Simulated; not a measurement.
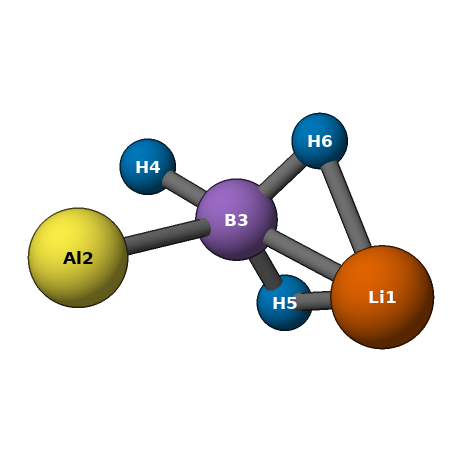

The questions are on Mulliken charges. Computed geometry: PBE-D4/def2-SVP optimisation. No frequency run is at hand to confirm it as a minimum. Level of theory: RKS PBE-D4/def2-SVP.

> Which atom carries the highest charge (most positive or least negative)?

Li1 (0.57 e).

> And the lowest?

B3 (−0.61 e).

Give the Mulliken charges atom by atom.

```tsv
atom	value (e)
Li1	0.57
Al2	0.10
B3	−0.61
H4	−0.02
H5	−0.02
H6	−0.02
```

Mulliken values depend strongly on the basis set and can even reverse the polarity of a bond.

Timing: the run behind this (6 atoms in its input) took 7.5 s of wall time on 2 threads of Intel Xeon Platinum 8175M. The host was shared, so the time is rough. The program was a development build.
